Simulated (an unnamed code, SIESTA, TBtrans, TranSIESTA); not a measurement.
# 3 layers of Pt in Pd(100), on the host's in-plane sites (relaxed at zero bias, lead layers held): electron transport, part 3 of 4

A study of how the conductance of 3 layers of Pt in Pd(100), on the host's in-plane sites (relaxed at zero bias, lead layers held) changes with the level of theory. The current runs along the third cell vector; the first and last atoms are layers of the leads.

SIESTA 5.4.2, the unnamed code, TranSIESTA 5.4.2 and TBtrans 5.4.2; PBE, numerical atomic orbitals (DZP), PseudoDojo norm-conserving files converted to PSML; other levels are named step by step (the session's first sound run).

So far, transmission at the Fermi level: step 3 (the same cell by plane waves) 1.22.

In doubt: a PseudoDojo file used here is known to give poor structures and forces, which bears on pressures, cells, forces and phonons.

### Step 6. Transmission at zero bias, case PBE, DZP

This step: PBE, numerical atomic orbitals (DZP), PseudoDojo norm-conserving files converted to PSML; open system by non-equilibrium Green functions (TBtrans 5.4.2).

With the Hamiltonian fixed, the transmission follows on an energy grid along the real axis; no further self-consistency is needed.

TBT.fdf

```
TS.Voltage 0 eV
%block TBT.k
  18 0 0 0.0
  0 18 0 0.0
  0 0 1 0.0
%endblock TBT.k
%block TBT.Contour.line
  from -1.02 eV to 1.02 eV
  delta 0.04 eV
  method mid-rule
%endblock TBT.Contour.line
TBT.T.Bulk true
TBT.DOS.Gf true
TBT.T.Eig 0
TBT.Elecs.Eta 0.0001 eV
%include DEV.fdf
```

Command:

```
OMP_NUM_THREADS=1 mpirun -n 4 tbtrans TBT.fdf > dzp.tbt0.out
```

Output:

```text
[set-up: chosen lines alone; mixer, timer, moment and ruler lines and repeats of a warning are left out throughout]
                           *  WELCOME TO TBtrans  *
reinit: Reading from file TBT.fdf
reinit: System Label: DEV
tbt: Number of transport k-points = 164
tbt: Electronic temperature (reference)             =  300.0000 K
tbt: No applied bias
tbt:           >> Electrodes <<
tbt: >> Left
tbt:   Chemical shift                               =    0.000000 eV
tbt:   Electronic temperature                       =  300.000000 K
tbt:   Electrode self-energy imaginary Eta          =  0.1000E-03 eV
tbt: >> Right
tbt:   Chemical shift                               =    0.000000 eV
tbt:   Electronic temperature                       =  300.000000 K
tbt:   Electrode self-energy imaginary Eta          =  0.1000E-03 eV
ts:              >> TBtrans contour <<
 Left principal cell is perfect!
 Right principal cell is perfect!
Region (8): [A]-device
  [ 5 -- 12 ]
  [ 1 -- 4 ]
  [ 5 -- 8 ]
  [ 13 -- 16 ]
  [ 9 -- 12 ]
Region (3): [TRI] device region
tbt: Estimated file size of DEV.TBT.nc: 9.805 MB
[...]
Currents (ensure entire Fermi function window):
Left -> Right, V [V] / I [A]:  0.00000     V /  0.00000     A
Left -> Right, V [V] / P [W]:  0.00000     V /  0.00000     W
```

Numbers from this step:

- transmission at the Fermi level: 1.222
- open channels of the lead: 1.617
- conductance: 1.254 G₀
- conductance per area: 1.25e15 S/m²
- thermopower: 29.08 μV/K

One spin. Transmission against energy, zero at the Fermi level:

```
energy (eV)  transmission
     -1.000          1.78
     -0.920          1.73
     -0.800          1.81
     -0.720          1.87
     -0.600          1.97
     -0.520          1.98
     -0.400          2.07
     -0.320          2.12
     -0.280          2.16
     -0.200          2.13
     -0.120          2.00
      0.000          1.22
      0.120         0.833
      0.200         0.728
      0.320         0.538
      0.400         0.545
      0.480         0.559
      0.600         0.611
      0.720         0.627
      0.800         0.635
      0.880         0.641
      1.000         0.653
```

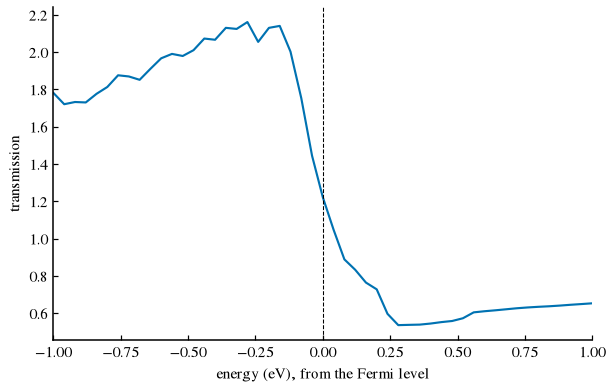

Transmission against energy.

At the mean Fermi level; k in fractions of b1, b2. Transmission by k, the first 40 of 164 rows:

| k1 | k2 | weight | t |
| --- | --- | --- | --- |
| -0.4444 | 0 | 0.006173 | 1.84e-6 |
| -0.3889 | 0 | 0.006173 | 0.9711 |
| -0.3333 | 0 | 0.006173 | 2.329 |
| -0.2778 | 0 | 0.006173 | 2.281 |
| -0.2222 | 0 | 0.006173 | 2.182 |
| -0.1667 | 0 | 0.006173 | 1.97 |
| -0.1111 | 0 | 0.006173 | 1.993 |
| -0.05556 | 0 | 0.006173 | 2.431 |
| 0 | 0 | 0.003086 | 2.686 |
| 0.5 | 0 | 0.003086 | 7.77e-6 |
| -0.4444 | 0.05556 | 0.006173 | 2.55e-7 |
| -0.3889 | 0.05556 | 0.006173 | 3.33e-5 |
| -0.3333 | 0.05556 | 0.006173 | 0.9691 |
| -0.2778 | 0.05556 | 0.006173 | 0.4197 |
| -0.2222 | 0.05556 | 0.006173 | 1.776 |
| -0.1667 | 0.05556 | 0.006173 | 1.952 |
| -0.1111 | 0.05556 | 0.006173 | 1.924 |
| -0.05556 | 0.05556 | 0.006173 | 1.851 |
| 0 | 0.05556 | 0.006173 | 2.431 |
| 0.05556 | 0.05556 | 0.006173 | 1.851 |
| 0.1111 | 0.05556 | 0.006173 | 1.924 |
| 0.1667 | 0.05556 | 0.006173 | 1.952 |
| 0.2222 | 0.05556 | 0.006173 | 1.776 |
| 0.2778 | 0.05556 | 0.006173 | 0.4197 |
| 0.3333 | 0.05556 | 0.006173 | 0.9691 |
| 0.3889 | 0.05556 | 0.006173 | 3.33e-5 |
| 0.4444 | 0.05556 | 0.006173 | 2.55e-7 |
| 0.5 | 0.05556 | 0.006173 | 9.84e-6 |
| -0.4444 | 0.1111 | 0.006173 | 7.47e-6 |
| -0.3889 | 0.1111 | 0.006173 | 3.30e-8 |
| -0.3333 | 0.1111 | 0.006173 | 0.9869 |
| -0.2778 | 0.1111 | 0.006173 | 0.9929 |
| -0.2222 | 0.1111 | 0.006173 | 1.677 |
| -0.1667 | 0.1111 | 0.006173 | 1.829 |
| -0.1111 | 0.1111 | 0.006173 | 1.854 |
| -0.05556 | 0.1111 | 0.006173 | 1.924 |
| 0 | 0.1111 | 0.006173 | 1.993 |
| 0.05556 | 0.1111 | 0.006173 | 1.924 |
| 0.1111 | 0.1111 | 0.006173 | 1.854 |
| 0.1667 | 0.1111 | 0.006173 | 1.829 |

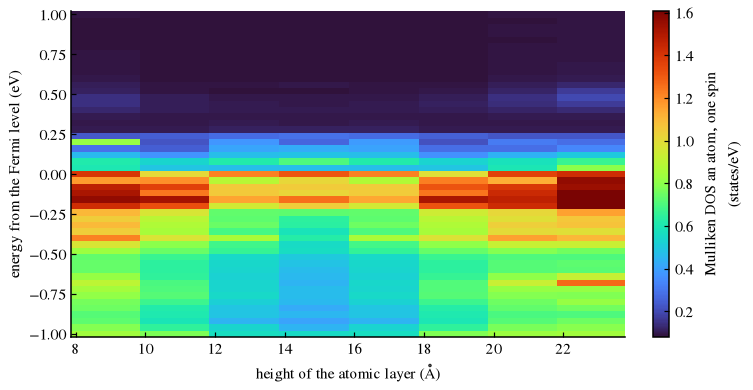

Mulliken DOS an atom, one spin over height of the atomic layer and energy from the Fermi level.

One spin. Open channels of the lead against energy, zero at the Fermi level:

| energy (eV) | open channels of the lead |
| --- | --- |
| -1.000 | 2.28 |
| -0.800 | 2.21 |
| -0.600 | 2.23 |
| -0.400 | 2.38 |
| -0.200 | 2.44 |
| 0.000 | 1.62 |
| 0.200 | 0.896 |
| 0.400 | 0.645 |
| 0.600 | 0.632 |
| 0.800 | 0.682 |
| 1.000 | 0.756 |

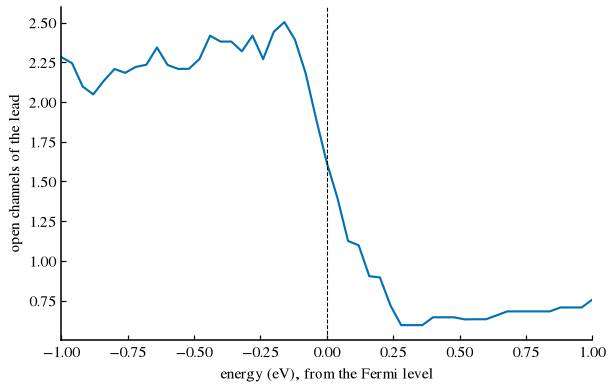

Open channels of the lead against energy.

One spin; device region. Table of density of states, device by energy, zero at the Fermi level; read off at these points:

```
energy (eV)  density of states, device (states/eV)
      -1.00                                   5.75
      -0.90                                   4.71
      -0.80                                   5.18
      -0.70                                   5.74
      -0.68                                   6.04
      -0.60                                   4.99
      -0.50                                   5.40
      -0.40                                   7.77
      -0.30                                   7.02
      -0.20                                   10.1
      -0.16                                   11.4
      -0.10                                   10.2
       0.00                                   9.94
       0.10                                   4.21
       0.20                                   2.87
       0.30                                  0.808
       0.40                                  0.885
       0.50                                  0.908
       0.60                                  0.712
       0.70                                  0.682
       0.80                                  0.667
       0.90                                  0.664
       1.00                                  0.682
```

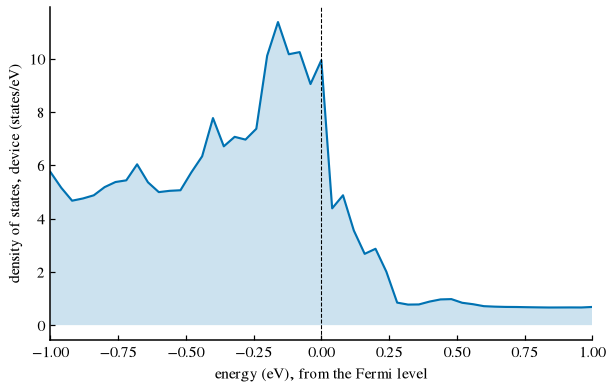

Density of states, device against energy.

The conductance is 1.25 G0. By hand: With G0 = 2e²/h = 77.48 µS, G = 1.25 × 77.48 µS = 97.1 µS, a resistance of 10.3 kΩ a cell. Mott's formula S = −(π²k²T/3e) d ln T/dE has the factor 7.33 µV/K × eV at 300 K; T(−0.05 eV) = 1.522 and T(+0.05 eV) = 1.008 give a slope of -4.12 per eV and S ≈ 30.2 µV/K, against 29.1 from the full integral. Per area that is a resistance of 8.0e-4 Ω µm², or 0.188 fΩ m² once the contact resistance of the lead's 1.640 channels (thermal mean) is taken off.

### Step 7. Self-consistent junction, 0 V, case basis DZ

This step: PBE, numerical atomic orbitals (DZ), PseudoDojo norm-conserving files converted to PSML; open system by non-equilibrium Green functions (TranSIESTA 5.4.2).

Changed here: basis DZ. A smaller basis is cheaper as a rule and a larger one more complete; the conductance shows what that is worth. The electrode was run again at this level first.

DEV.fdf

```
SystemLabel DEV
NumberOfAtoms 16
NumberOfSpecies 2
%block ChemicalSpeciesLabel
  1 46 Pd
  2 78 Pt
%endblock ChemicalSpeciesLabel
LatticeConstant 1.0 Ang
%block LatticeVectors
  2.786001 0.000000 0.000000
  0.000000 2.786001 0.000000
  0.000000 0.000000 31.656031
%endblock LatticeVectors
AtomicCoordinatesFormat Ang
%block AtomicCoordinatesAndAtomicSpecies
  0.000000 0.000000 0.985000 1
  1.393000 1.393000 2.955000 1
  0.000000 0.000000 4.925000 1
  1.393000 1.393000 6.895000 1
  -0.000000 -0.000000 8.867394 1
  1.393000 1.393000 10.843685 1
  -0.000000 -0.000000 12.826946 2
  1.393000 1.393000 14.842824 2
  -0.000000 -0.000000 16.858618 2
  1.393000 1.393000 18.842048 1
  -0.000000 -0.000000 20.819115 1
  1.393000 1.393000 22.791235 1
  0.000000 0.000000 24.761031 1
  1.393000 1.393000 26.731031 1
  0.000000 0.000000 28.701031 1
  1.393000 1.393000 30.671031 1
%endblock AtomicCoordinatesAndAtomicSpecies
XC.Functional GGA
XC.Authors PBE
PAO.BasisSize DZ
PAO.EnergyShift 0.01 Ry
PAO.SplitNorm 0.15
Mesh.Cutoff 300 Ry
ElectronicTemperature 300 K
Spin non-polarized
MaxSCFIterations 200
SCF.MustConverge true
SCF.DM.Tolerance 0.002
SCF.H.Tolerance 0.03 eV
TS.SCF.DM.Tolerance 0.0001
TS.SCF.H.Tolerance 2.205e-04 Ry
SCF.Mixer.Method Pulay
SCF.Mixer.Weight 0.05
SCF.Mixer.History 10
WriteMullikenPop 1
%block kgrid.MonkhorstPack
  10 0 0 0.0
  0 10 0 0.0
  0 0 2 0.0
%endblock kgrid.MonkhorstPack
%block TS.Elecs
  Left
  Right
%endblock TS.Elecs
%block TS.Elec.Left
  HS ELEC.TSHS
  DM-init bulk
  chemical-potential Left
  semi-inf-direction -A3
  electrode-position 1
  bulk true
  Eta 0.0001 eV
  Out-of-core true
  tbt.Out-of-core false
%endblock TS.Elec.Left
%block TS.Elec.Right
  HS ELEC.TSHS
  DM-init bulk
  chemical-potential Right
  semi-inf-direction +A3
  electrode-position end -1
  bulk true
  Eta 0.0001 eV
  Out-of-core true
  tbt.Out-of-core false
%endblock TS.Elec.Right
%block TS.ChemPots
  Left
  Right
%endblock TS.ChemPots
%block TS.ChemPot.Left
  mu V/2
  contour.eq
    begin
      C-Left
      T-Left
    end
%endblock TS.ChemPot.Left
%block TS.Contour.C-Left
  part circle
  from -120.0 eV + V/2 to -10 kT + V/2
  points 40
  method g-legendre
%endblock TS.Contour.C-Left
%block TS.Contour.T-Left
  part tail
  from prev to inf
  points 10
  method g-fermi
%endblock TS.Contour.T-Left
%block TS.ChemPot.Right
  mu -V/2
  contour.eq
    begin
      C-Right
      T-Right
    end
%endblock TS.ChemPot.Right
%block TS.Contour.C-Right
  part circle
  from -120.0 eV - V/2 to -10 kT - V/2
  points 40
  method g-legendre
%endblock TS.Contour.C-Right
%block TS.Contour.T-Right
  part tail
  from prev to inf
  points 10
  method g-fermi
%endblock TS.Contour.T-Right
TS.Elecs.Neglect.Principal true
TS.Contours.Eq.Pole 2.5 eV
%block TS.Contours.nEq
  neq
%endblock TS.Contours.nEq
%block TS.Contour.nEq.neq
  part line
  from -|V|/2 - 5 kT to |V|/2 + 5 kT
  delta 0.02 eV
  method mid-rule
%endblock TS.Contour.nEq.neq
Diag.ParallelOverK true
SaveElectrostaticPotential true
DM.UseSaveDM true
SolutionMethod transiesta
TS.Voltage 0 eV
TS.SCF.dQ.Converge false
TS.Contours.nEq.Eta 0.005 eV
```

Command:

```
OMP_NUM_THREADS=1 mpirun -n 4 siesta DEV.fdf > dz.scf0.out
```

Output:

```text
[...]
initatomlists: Number of atoms, orbitals, and projectors:     16   256   330
siesta: k-grid: Number of k-points = 116
ts: Voltage                                         =    0.0000 Volts
Attempting to read DM, EDM from TSDE file... Failed...
Attempting to read DM from file... Failed...
InitMesh: MESH = 30 x 30 x 360 = 324000
[...]
iscf     Eharris(eV)        E_KS(eV)     FreeEng(eV)     dDmax    Ef(eV) dHmax(eV)
[...]
ts-scf:   14   -68732.973838   -68732.972095   -68732.972095  0.000220 -5.421595  0.005254
[...]
ts-scf:   16   -68732.980496   -68732.978393   -68732.978393  0.000268 -5.421595  0.002253
ts-q:   144.376    72.312    -0.362    72.312    -0.328 -0.216E-02
ts-scf:   17   -68732.978888   -68732.978630   -68732.978630  0.000047 -5.421595  0.001146
[...]
SCF Convergence by DM+H criterion
max |DM_out - DM_in|         :     0.0000469884
max |H_out - H_in|      (eV) :     0.0011460788
     Q(TS) - Q(dev)          :    -0.0021581011
SCF cycle converged after 17 iterations
Total charge                  [Q]  :    287.99784
Excess charge                [dQ]  : -2.15810E-03
siesta:         Total =  -58562.751428
siesta:         Fermi =      -5.421595
Job completed
```

The open region is not held to a fixed charge; it ends 0.0022 electron under neutrality, which is small.

### Step 8. T(E) at 0 V, case basis DZ

This step: PBE, numerical atomic orbitals (DZ), PseudoDojo norm-conserving files converted to PSML; open system by non-equilibrium Green functions (TBtrans 5.4.2).

TBT.fdf is that of step 6.

Command:

```
OMP_NUM_THREADS=1 mpirun -n 4 tbtrans TBT.fdf > dz.tbt0.out
```

Output:

```text
[set-up: chosen lines alone; mixer, timer, moment and ruler lines and repeats of a warning are left out throughout]
                           *  WELCOME TO TBtrans  *
reinit: Reading from file TBT.fdf
reinit: System Label: DEV
tbt: Number of transport k-points = 164
tbt: Electronic temperature (reference)             =  300.0000 K
tbt: No applied bias
tbt:           >> Electrodes <<
tbt: >> Left
tbt:   Chemical shift                               =    0.000000 eV
tbt:   Electronic temperature                       =  300.000000 K
[...]
tbt:   Chemical shift                               =    0.000000 eV
tbt:   Electronic temperature                       =  300.000000 K
tbt:   Electrode self-energy imaginary Eta          =  0.1000E-03 eV
ts:              >> TBtrans contour <<
 Left principal cell is perfect!
 Right principal cell is perfect!
Region (8): [A]-device
  [ 5 -- 12 ]
  [ 1 -- 4 ]
  [ 5 -- 8 ]
  [ 13 -- 16 ]
  [ 9 -- 12 ]
Region (3): [TRI] device region
tbt: Estimated file size of DEV.TBT.nc: 8.273 MB
[...]
Currents (ensure entire Fermi function window):
Left -> Right, V [V] / I [A]:  0.00000     V /  0.00000     A
Left -> Right, V [V] / P [W]:  0.00000     V /  0.00000     W
```

One spin. The transmission by energy, zero at the Fermi level:

```csv
energy (eV),transmission
-1.000,1.98
-0.880,1.94
-0.760,2.07
-0.640,2.11
-0.520,2.11
-0.400,2.19
-0.320,2.30
-0.280,2.29
-0.160,2.19
-0.040,1.50
0.000,1.26
0.040,1.06
0.160,0.774
0.280,0.534
0.400,0.546
0.520,0.607
0.640,0.624
0.760,0.632
0.880,0.640
1.000,0.647
```

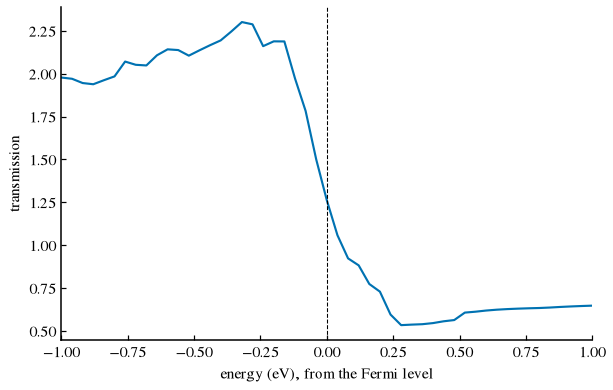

Transmission, plotted against energy.

The conductance is 1.29 G0, 2.7 % over that of the case PBE, DZP. By hand: Mott's formula S = −(π²k²T/3e) d ln T/dE has the factor 7.33 µV/K × eV at 300 K; T(−0.05 eV) = 1.571 and T(+0.05 eV) = 1.024 give a slope of -4.28 per eV and S ≈ 31.3 µV/K, against 28.9 from the full integral. Per area that is a resistance of 7.8e-4 Ω µm², or 0.170 fΩ m² once the contact resistance of the lead's 1.649 channels (thermal mean) is taken off.

### Step 9. Self-consistent junction, 0 V, case two zetas on s and p semicore shells

This step: PBE, numerical atomic orbitals (DZP), PseudoDojo norm-conserving files converted to PSML; open system by non-equilibrium Green functions (TranSIESTA 5.4.2).

Changed here: two zetas on s and p semicore shells. A second zeta on the semicore shells lowers the energy and can shift d bands. The electrode was run again at this level first.

Changes to DEV.fdf since step 7:

```diff
@@ -34,3 +34,3 @@
 XC.Authors PBE
-PAO.BasisSize DZ
+PAO.BasisSize DZP
 PAO.EnergyShift 0.01 Ry
@@ -50,2 +50,22 @@
 WriteMullikenPop 1
+%block PAO.Basis
+Pd 4
+  n=4 0 2
+    0.0 0.0
+  n=5 0 2 P 1
+    0.0 0.0
+  n=4 1 2
+    0.0 0.0
+  n=4 2 2
+    0.0 0.0
+Pt 4
+  n=5 0 2
+    0.0 0.0
+  n=6 0 2 P 1
+    0.0 0.0
+  n=5 1 2
+    0.0 0.0
+  n=5 2 2
+    0.0 0.0
+%endblock PAO.Basis
 %block kgrid.MonkhorstPack
```

Command:

```
OMP_NUM_THREADS=1 mpirun -n 4 siesta DEV.fdf > semicore.scf0.out
```

Output:

```text
[...]
initatomlists: Number of atoms, orbitals, and projectors:     16   368   330
siesta: k-grid: Number of k-points = 116
ts: Voltage                                         =    0.0000 Volts
Attempting to read DM, EDM from TSDE file... Failed...
Attempting to read DM from file... Failed...
InitMesh: MESH = 30 x 30 x 360 = 324000
[...]
iscf     Eharris(eV)        E_KS(eV)     FreeEng(eV)     dDmax    Ef(eV) dHmax(eV)
[...]
ts-scf:   25   -68748.881866   -68748.885470   -68748.885470  0.000070 -5.622379  0.009853
[...]
ts-scf:   27   -68748.882376   -68748.881279   -68748.881279  0.000036 -5.622379  0.003234
ts-q:   143.632    71.609     0.373    71.609     0.387  0.629E-03
ts-scf:   28   -68748.886808   -68748.884042   -68748.884042  0.000086 -5.622379  0.001729
[...]
SCF Convergence by DM+H criterion
max |DM_out - DM_in|         :     0.0000857999
max |H_out - H_in|      (eV) :     0.0017293102
     Q(TS) - Q(dev)          :     0.0006292788
SCF cycle converged after 28 iterations
Total charge                  [Q]  :    288.00063
Excess charge                [dQ]  :  6.29279E-04
siesta:         Total =  -58576.940973
siesta:         Fermi =      -5.622379
Job completed
```

The open region is not held to a fixed charge; it ends 6.3e-4 electron over neutrality, which is small.

### Step 10. T(E) at 0 V, case two zetas on s and p semicore shells

This step: PBE, numerical atomic orbitals (DZP), PseudoDojo norm-conserving files converted to PSML; open system by non-equilibrium Green functions (TBtrans 5.4.2).

TBT.fdf is that of step 8.

Command:

```
OMP_NUM_THREADS=1 mpirun -n 4 tbtrans TBT.fdf > semicore.tbt0.out
```

Output:

```text
[set-up: chosen lines alone; mixer, timer, moment and ruler lines and repeats of a warning are left out throughout]
                           *  WELCOME TO TBtrans  *
reinit: Reading from file TBT.fdf
reinit: System Label: DEV
tbt: Number of transport k-points = 164
tbt: Electronic temperature (reference)             =  300.0000 K
tbt: No applied bias
tbt:           >> Electrodes <<
tbt: >> Left
tbt:   Chemical shift                               =    0.000000 eV
tbt:   Electronic temperature                       =  300.000000 K
[...]
tbt:   Electronic temperature                       =  300.000000 K
tbt:   Electrode self-energy imaginary Eta          =  0.1000E-03 eV
ts:              >> TBtrans contour <<
 Left principal cell is perfect!
 Right principal cell is perfect!
Region (8): [A]-device
  [ 5 -- 12 ]
  [ 1 -- 4 ]
  [ 5 -- 8 ]
  [ 13 -- 16 ]
  [ 9 -- 12 ]
Region (3): [TRI] device region
tbt: Estimated file size of DEV.TBT.nc: 11.848 MB
[...]
Currents (ensure entire Fermi function window):
Left -> Right, V [V] / I [A]:  0.00000     V /  0.00000     A
Left -> Right, V [V] / P [W]:  0.00000     V /  0.00000     W
```

One spin. Table of transmission by energy, zero at the Fermi level:

| energy (eV) | transmission |
| --- | --- |
| -1.000 | 1.75 |
| -0.880 | 1.71 |
| -0.760 | 1.87 |
| -0.640 | 1.91 |
| -0.520 | 1.96 |
| -0.400 | 2.08 |
| -0.280 | 2.18 |
| -0.160 | 2.14 |
| -0.040 | 1.48 |
| 0.000 | 1.23 |
| 0.040 | 1.06 |
| 0.160 | 0.797 |
| 0.280 | 0.541 |
| 0.400 | 0.553 |
| 0.520 | 0.607 |
| 0.640 | 0.627 |
| 0.760 | 0.638 |
| 0.880 | 0.651 |
| 1.000 | 0.667 |

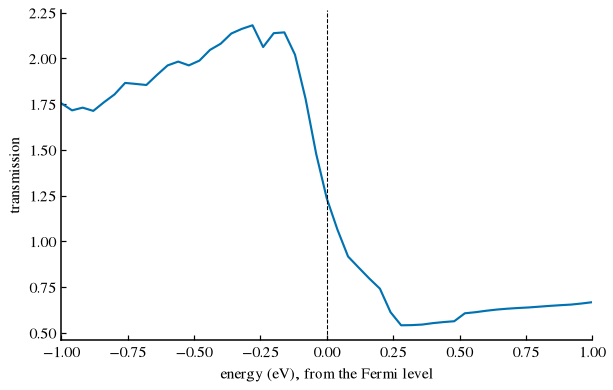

Transmission, plotted against energy.

The conductance is 1.27 G0, 1.6 % over that of the case PBE, DZP. By hand: Mott's formula S = −(π²k²T/3e) d ln T/dE has the factor 7.33 µV/K × eV at 300 K; T(−0.05 eV) = 1.552 and T(+0.05 eV) = 1.027 give a slope of -4.13 per eV and S ≈ 30.3 µV/K, against 28.8 from the full integral. Per area that is a resistance of 7.9e-4 Ω µm², or 0.178 fΩ m² once the contact resistance of the lead's 1.645 channels (thermal mean) is taken off.

(Part 3 of 4 ends here.)

[Logs are printed without paths, hosts, clocks, repeated set-up lines and the standing remarks that a program may print on its own settings, such as how far it seeks lower states.]

[Hosts, paths, dates, database ids (printed as entryN), source tags and the programs' standing remarks are cut or masked in the printed files.]

[The hand estimate by Mott's formula is printed only where it lies within 25 % of the full integral.]
